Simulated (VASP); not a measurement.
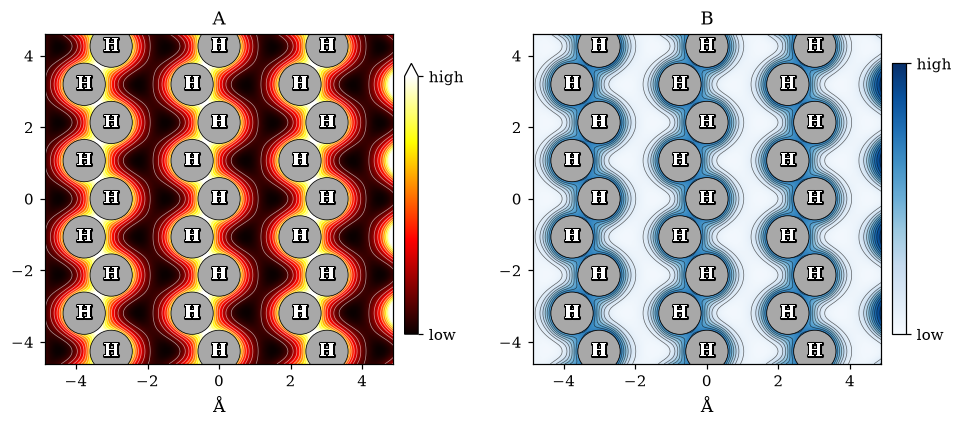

H: 2 fields on the (101) plane of the conventional cell, with unlabelled colour scales. Grey discs cover the atomic cores.

Space group Fd-3m; a generated structure, not necessarily the stable one.

Theory: VASP, VASP Kohn-Sham DFT of a periodic cell, PBE, VASP PAW PBE potentials, recommended.

### The panels show electron localisation function and valence pseudo-density in some order. Assign them.

Panel A: valence pseudo-density. Panel B: electron localisation function. From the grid: H–H (1.31 Å): the density is about 0.44 e/Å³ at the midpoint; the ELF is about 0.70 at the midpoint.

Cost: the PBE single point behind this (2 atoms in its input) needed 1.9 s (wall time) on one MPI rank of Intel Xeon 6975P-C (Granite Rapids). The host was shared with other jobs, which can slow a run.
